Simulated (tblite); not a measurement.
# Geometry relaxation of C$_{2}$H$_{8}$O$_{2}$Si

C$_{2}$H$_{8}$O$_{2}$Si (silane, dimethoxy-), SMILES CO[SiH2]OC, computed with GFN2-xTB geometry optimisation, gas phase (tblite 0.8.0).

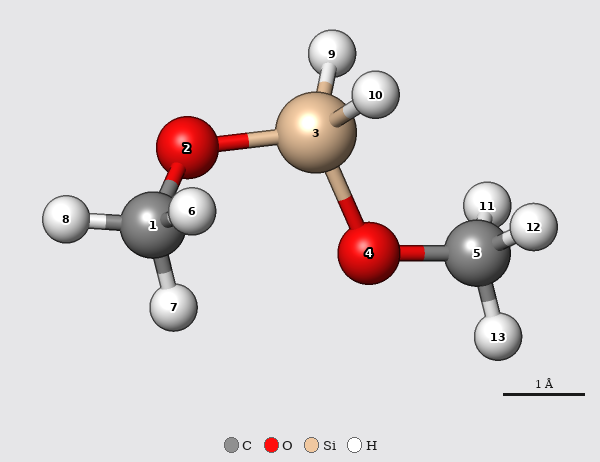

Fig. 1: The starting structure (ball-and-stick view, seen at a tilt; atoms are numbered from 1 in the order of the input). Bond lengths as drawn: C–H 1.09 to 1.11 Å, C–O 1.41 to 1.42 Å, H–Si 1.48 to 1.49 Å and O–Si 1.64 to 1.70 Å.

**Input file**
```
{"job": {"kind": "relax", "xc": "GFN2-xTB", "basis": "xTB"}, "charge": 0, "multiplicity": 1}
C      2.331300     0.369200    -0.177900
O      1.627000    -0.638800     0.515100
Si     0.043100    -0.446900     0.877000
O     -0.818300    -0.102500    -0.543000
C     -2.233200    -0.050900    -0.439200
H      2.269500     1.326900     0.358600
H      1.907400     0.502400    -1.193500
H      3.377000     0.092200    -0.264300
H     -0.510600    -1.671500     1.500600
H     -0.148400     0.699600     1.808500
H     -2.667600    -1.007400    -0.139200
H     -2.564200     0.750300     0.219200
H     -2.621900     0.178100    -1.435700
```

The first line tells a small driver script what to run in tblite; the rest is the geometry in Å.

Launched with:
```bash
OMP_NUM_THREADS=1 python <driver script> task.json out
```

**The program's output**
```
step      E/eV     max force
  0    -498.07534    1.698
  1    -498.14406    0.966
  2    -498.19023    0.603
  3    -498.20406    0.365
  4    -498.21929    0.371
  5    -498.22797    0.362
  6    -498.24772    0.325
  7    -498.25735    0.238
  8    -498.26384    0.204
  9    -498.26866    0.214
 10    -498.27351    0.260
 11    -498.27826    0.189
 12    -498.28242    0.183
 13    -498.28611    0.148
 14    -498.29033    0.257
 15    -498.29463    0.268
 16    -498.29746    0.159
 17    -498.29902    0.085
 18    -498.30009    0.103
 19    -498.30112    0.108
 20    -498.30196    0.089
 21    -498.30243    0.044
 22    -498.30274    0.043
 23    -498.30312    0.065
 24    -498.30359    0.066
 25    -498.30398    0.044
 26    -498.30419    0.038
 27    -498.30429    0.033
 28    -498.30438    0.033
 29    -498.30446    0.021
 30    -498.30450    0.014
 31    -498.30452    0.014
 32    -498.30455    0.018
 33    -498.30460    0.024
 34    -498.30467    0.023
 35    -498.30474    0.027
 36    -498.30482    0.031
 37    -498.30492    0.031
 38    -498.30504    0.030
 39    -498.30519    0.036
 40    -498.30531    0.030
 41    -498.30539    0.022
 42    -498.30546    0.024
 43    -498.30556    0.030
 44    -498.30565    0.025
 45    -498.30570    0.016
 46    -498.30573    0.015
 47    -498.30575    0.013
 48    -498.30579    0.019
 49    -498.30584    0.019
 50    -498.30591    0.024
 51    -498.30599    0.033
 52    -498.30613    0.040
 53    -498.30634    0.040
 54    -498.30664    0.045
 55    -498.30690    0.034
 56    -498.30704    0.033
 57    -498.30715    0.030
 58    -498.30727    0.046
 59    -498.30745    0.041
 60    -498.30769    0.018
 61    -498.30771    0.011
 62    -498.30773    0.012
 63    -498.30774    0.009
```

**Trajectory as extended XYZ (Å, eV, eV/Å), 8 of the 64 frames kept, from step=0 to step=63**
```
13
Properties=species:S:1:pos:R:3:forces:R:3 step=0 energy=-498.07534
C     2.3313    0.3692   -0.1779   -0.3250   0.2030  -0.3120
O     1.6270   -0.6388    0.5151   -0.6130   0.3200  -0.0640
Si    0.0431   -0.4469    0.8770   -0.5680   0.1690  -0.6700
O    -0.8183   -0.1025   -0.5430   -0.0360  -0.4100   1.6470
C    -2.2332   -0.0509   -0.4392    0.2780   0.1460  -0.8310
H     2.2695    1.3269    0.3586   -0.0170  -0.1960  -0.1250
H     1.9074    0.5024   -1.1935    0.2050  -0.0290   0.4690
H     3.3770    0.0922   -0.2643    0.0830  -0.2270   0.0570
H    -0.5106   -1.6715    1.5006    0.5040   0.2750  -0.3040
H    -0.1484    0.6996    1.8085    0.0830  -0.2210  -0.2620
H    -2.6676   -1.0074   -0.1392    0.1990   0.0900   0.2110
H    -2.5642    0.7503    0.2192    0.0970  -0.1080   0.2400
H    -2.6219    0.1781   -1.4357    0.1100  -0.0140  -0.0550
13
Properties=species:S:1:pos:R:3:forces:R:3 step=9 energy=-498.26866
C     2.3086    0.3734   -0.1904    0.0410  -0.0690   0.0420
O     1.5383   -0.5928    0.4682    0.0060   0.0570   0.0170
Si   -0.0040   -0.4161    0.8995    0.1140  -0.0090   0.1810
O    -0.8518   -0.1250   -0.4531   -0.0630   0.0240   0.0700
C    -2.2436   -0.0420   -0.4624   -0.0340  -0.0040   0.0590
H     2.2803    1.3268    0.3450    0.0410  -0.0520  -0.0240
H     1.9358    0.5284   -1.2039    0.0390   0.0130  -0.0220
H     3.3326    0.0019   -0.2223    0.0430   0.0450  -0.0490
H    -0.3372   -1.7146    1.4718    0.1070   0.0840   0.0200
H    -0.1561    0.7286    1.8195   -0.0660  -0.1490  -0.0530
H    -2.6769   -0.9907   -0.1291   -0.0560   0.0680  -0.1250
H    -2.5825    0.7399    0.2252   -0.0580  -0.0080  -0.1480
H    -2.5523    0.1831   -1.4821   -0.1150   0.0000   0.0320
13
Properties=species:S:1:pos:R:3:forces:R:3 step=18 energy=-498.30009
C     2.3383    0.3690   -0.2005   -0.0070  -0.0120   0.0180
O     1.5406   -0.5676    0.4625   -0.0430   0.0540   0.0070
Si    0.0044   -0.4163    0.9296    0.0030   0.0130   0.0640
O    -0.8964   -0.1255   -0.3913    0.0110  -0.0150  -0.0470
C    -2.2855   -0.0324   -0.4727    0.0060  -0.0200   0.0300
H     2.3315    1.3213    0.3344    0.0600   0.0160  -0.0280
H     1.9735    0.5318   -1.2163    0.0060   0.0160  -0.0140
H     3.3576   -0.0194   -0.2397   -0.0260   0.0000   0.0110
H    -0.2023   -1.7333    1.5152   -0.0190   0.0450  -0.0140
H    -0.2087    0.7015    1.8657    0.0370  -0.0920  -0.0280
H    -2.7430   -0.9791   -0.1743   -0.0510   0.0380   0.0060
H    -2.6600    0.7624    0.1791   -0.0170  -0.0470  -0.0230
H    -2.5588    0.1888   -1.5059    0.0420   0.0020   0.0170
13
Properties=species:S:1:pos:R:3:forces:R:3 step=27 energy=-498.30429
C     2.3465    0.3770   -0.2053    0.0030  -0.0110   0.0100
O     1.5372   -0.5413    0.4669   -0.0240   0.0100   0.0010
Si    0.0016   -0.4169    0.9367   -0.0140   0.0040   0.0300
O    -0.9075   -0.1418   -0.3812    0.0070  -0.0040  -0.0110
C    -2.2944   -0.0372   -0.4747    0.0030   0.0000   0.0030
H     2.3695    1.3351    0.3198    0.0090  -0.0050  -0.0010
H     1.9834    0.5419   -1.2221    0.0050  -0.0020   0.0080
H     3.3554   -0.0365   -0.2409    0.0110   0.0100  -0.0270
H    -0.1983   -1.7335    1.5214    0.0000  -0.0040  -0.0110
H    -0.2085    0.6805    1.8889   -0.0080   0.0040   0.0000
H    -2.7740   -0.9747   -0.1823    0.0070   0.0000  -0.0010
H    -2.6724    0.7599    0.1705    0.0030  -0.0010   0.0010
H    -2.5472    0.1885   -1.5116   -0.0020  -0.0030  -0.0010
13
Properties=species:S:1:pos:R:3:forces:R:3 step=36 energy=-498.30482
C     2.3476    0.3773   -0.2062    0.0100  -0.0060   0.0090
O     1.5358   -0.5321    0.4749   -0.0060   0.0030   0.0010
Si   -0.0011   -0.4124    0.9422   -0.0050  -0.0050   0.0010
O    -0.9056   -0.1430   -0.3805    0.0010   0.0060  -0.0100
C    -2.2924   -0.0395   -0.4754    0.0000   0.0060   0.0060
H     2.3877    1.3333    0.3213   -0.0060   0.0110  -0.0170
H     1.9783    0.5446   -1.2206   -0.0160   0.0150   0.0220
H     3.3533   -0.0425   -0.2554    0.0070  -0.0210  -0.0050
H    -0.2010   -1.7347    1.5142    0.0060   0.0040   0.0090
H    -0.2237    0.6825    1.8956    0.0020  -0.0110  -0.0100
H    -2.7724   -0.9765   -0.1819    0.0120  -0.0010  -0.0090
H    -2.6703    0.7573    0.1699   -0.0050   0.0070   0.0010
H    -2.5449    0.1866   -1.5124   -0.0010  -0.0080   0.0050
13
Properties=species:S:1:pos:R:3:forces:R:3 step=45 energy=-498.30570
C     2.3487    0.3775   -0.2051    0.0040   0.0010  -0.0030
O     1.5380   -0.5127    0.5017   -0.0020   0.0020  -0.0040
Si   -0.0060   -0.4067    0.9459   -0.0010   0.0060   0.0020
O    -0.8973   -0.1328   -0.3858   -0.0060  -0.0030   0.0020
C    -2.2857   -0.0414   -0.4780    0.0010  -0.0010   0.0020
H     2.4332    1.3318    0.3205   -0.0060  -0.0030   0.0150
H     1.9477    0.5609   -1.2039   -0.0150   0.0020  -0.0020
H     3.3395   -0.0711   -0.2913    0.0060  -0.0050  -0.0060
H    -0.2011   -1.7335    1.5096    0.0000   0.0030   0.0050
H    -0.2578    0.6793    1.9011    0.0110   0.0010   0.0040
H    -2.7549   -0.9830   -0.1818    0.0030   0.0060  -0.0090
H    -2.6693    0.7528    0.1679    0.0000  -0.0050  -0.0110
H    -2.5438    0.1800   -1.5147    0.0060  -0.0030   0.0070
13
Properties=species:S:1:pos:R:3:forces:R:3 step=54 energy=-498.30664
C     2.3396    0.3774   -0.2061    0.0080  -0.0040  -0.0030
O     1.5377   -0.5053    0.5188    0.0070  -0.0240   0.0040
Si   -0.0065   -0.3960    0.9597   -0.0070  -0.0030   0.0040
O    -0.8881   -0.1271   -0.3798   -0.0360   0.0110   0.0180
C    -2.2768   -0.0472   -0.4884   -0.0050   0.0020   0.0080
H     2.4754    1.3133    0.3417    0.0020   0.0040  -0.0140
H     1.8946    0.5947   -1.1791    0.0080   0.0230   0.0010
H     3.3115   -0.0976   -0.3505   -0.0010   0.0080  -0.0070
H    -0.2023   -1.7215    1.5233   -0.0130  -0.0210   0.0160
H    -0.2518    0.6865    1.9208   -0.0100   0.0060  -0.0220
H    -2.7419   -0.9937   -0.1973    0.0160   0.0410  -0.0080
H    -2.6739    0.7464    0.1515    0.0070  -0.0360  -0.0210
H    -2.5264    0.1710   -1.5286    0.0240  -0.0080   0.0260
13
Properties=species:S:1:pos:R:3:forces:R:3 step=63 energy=-498.30774
C     2.3284    0.3765   -0.2082    0.0030   0.0010   0.0010
O     1.5391   -0.5052    0.5337    0.0000   0.0030  -0.0050
Si   -0.0050   -0.3918    0.9792    0.0000  -0.0040  -0.0010
O    -0.8792   -0.1175   -0.3634   -0.0060  -0.0060  -0.0030
C    -2.2650   -0.0525   -0.4978   -0.0010   0.0000   0.0020
H     2.5240    1.2892    0.3608   -0.0010  -0.0030   0.0020
H     1.8397    0.6437   -1.1471    0.0000   0.0020   0.0010
H     3.2756   -0.1211   -0.4225   -0.0030  -0.0010   0.0000
H    -0.2127   -1.7147    1.5473    0.0030   0.0050   0.0030
H    -0.2493    0.6997    1.9296   -0.0040  -0.0010  -0.0010
H    -2.7261   -1.0021   -0.2144    0.0040   0.0050  -0.0020
H    -2.6843    0.7364    0.1319    0.0070  -0.0020  -0.0040
H    -2.4940    0.1604   -1.5432    0.0010   0.0010   0.0070
```

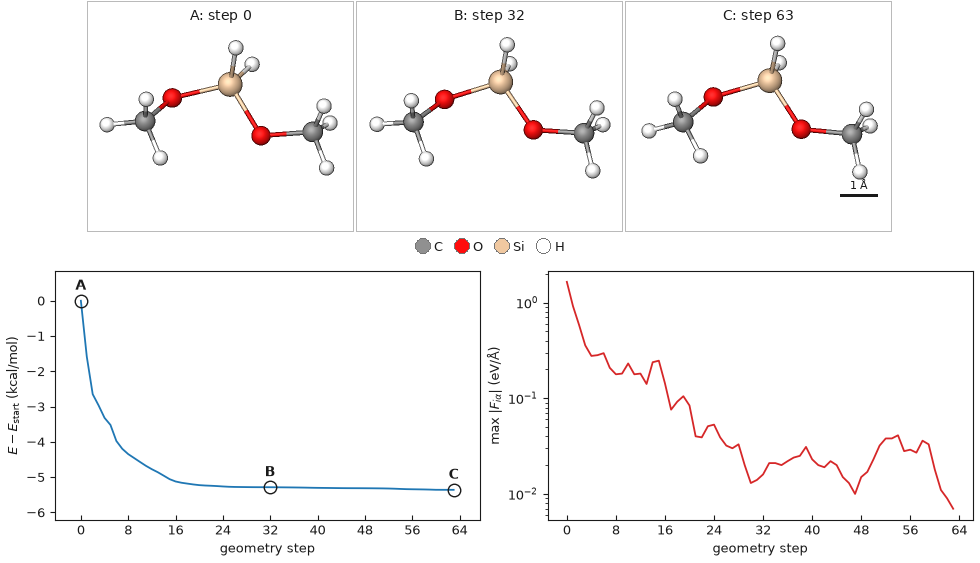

Fig. 2: Frames of the relaxation (ball-and-stick view, seen at a tilt) above the curves, on which the letters mark them (steps are counted from 0).

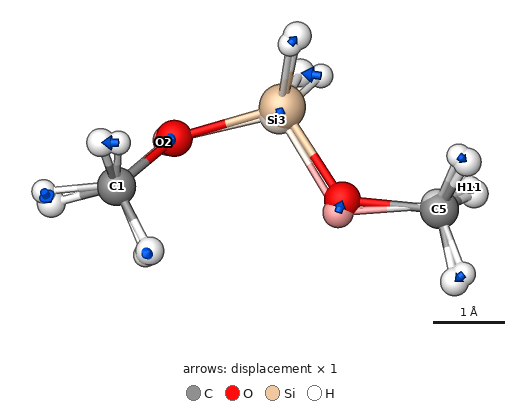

Fig. 3: Start (faint) and end (solid) with the displacements as blue arrows, at true length (ball-and-stick view, seen at a tilt). The two geometries are laid on each other by the best rigid fit. The atom that moves furthest after the best rigid fit is H9 (0.30 Å). By element the largest moves are H 0.30 Å, O 0.19 Å, Si 0.12 Å, C 0.07 Å. Among the contacts that change: Si3–O4 1.696 → 1.625 Å, Si3–H9 1.482 → 1.455 Å, O4–C5 1.420 → 1.394 Å, O2–Si3 1.636 → 1.611 Å. Among the angles that change: Si3–O4–C5 116.9° → 128.5°, O2–Si3–H9 111.0° → 100.4°, C1–O2–Si3 120.5° → 130.1°. Over 63 geometry steps the energy falls by 5.36 kcal/mol. The largest force component goes from 1.6 to 0.007 eV/Å. (Atoms are counted from 1 in the order of the input.)

**Summary**

| quantity | value |
| --- | --- |
| outcome | converged |
| total energy | −498.3077 eV |
| hardware | 1 CPU thread, shared host |
| peak memory | 0.19 GiB |

Timing: the GFN2-xTB geometry optimisation behind this (13 atoms in its input) took 0.47 s of wall time on one thread of AMD EPYC 7R43. The machine was shared with other jobs, which can slow a run.
